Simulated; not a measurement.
# Neighbours in PbO, shell by shell

PbO, hexagonal, space group P6̄m2 (No. 187), with a = 3.459 Å and c = 3.221 Å. The picture shows the structure after relaxing cell and atoms with LDA.

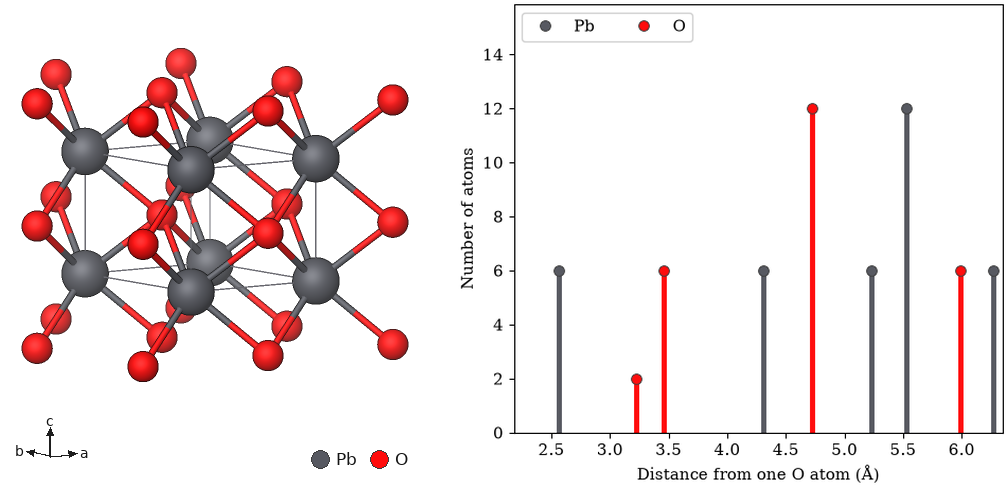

Counting outward from one O, the atoms come in shells: 6 Pb at 2.57 Å, 2 O at 3.22 Å, 6 O at 3.46 Å and 6 Pb at 4.31 Å. These are the distances at which a pair distribution function of the crystal peaks. The nearest other O atoms lie 3.22 Å away, 1.26 times as far as the first shell.

| distance (Å) | element | atoms |
| --- | --- | --- |
| 2.566 | Pb | 6 |
| 3.221 | O | 2 |
| 3.459 | O | 6 |
| 4.307 | Pb | 6 |
| 4.726 | O | 12 |
| 5.228 | Pb | 6 |
| 5.524 | Pb | 12 |
| 5.991 | O | 6 |
| 6.269 | Pb | 6 |

This arrangement was built for the calculation; it isn't taken from a measured crystal.

Measured cost: 1.8 min on 4 threads of Arm Neoverse V2, shared host (cell relaxation, LDA, PbO, 2 atoms, k-mesh 12×12×12, cutoff 420 eV).
